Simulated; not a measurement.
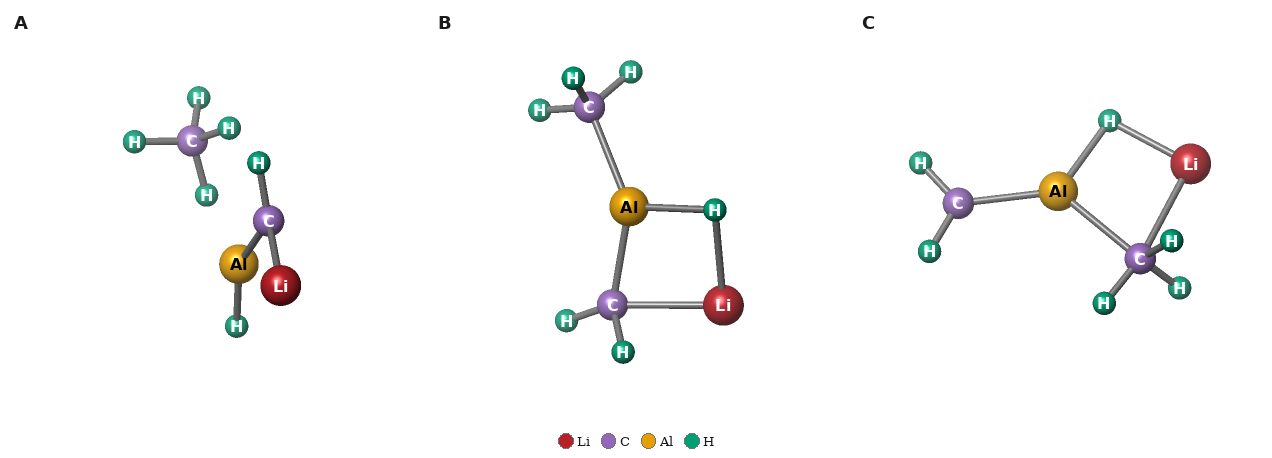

3 stationary structures of one formula. Geometries: PBE0-D4/def2-TZVP. Electronic energies: RHF-CCSD(T) (frozen core)/def2-TZVPP, without zero-point energy. No frequency run is at hand to confirm each as a minimum. Each is one conformer, not always the lowest.

### Which is lowest in energy, and by how much?

B is lowest; C lies 92.5 kJ/mol above it, A lies 230.5 kJ/mol above it.

Time and hardware: 3 timed runs behind this (CCSD(T)/def2-TZVPP; inputs of 10 atoms) took 64 to 72 s of wall time each, on 2 threads of Arm Neoverse V2. The hosts were shared, so the times are rough. The program was a development build.
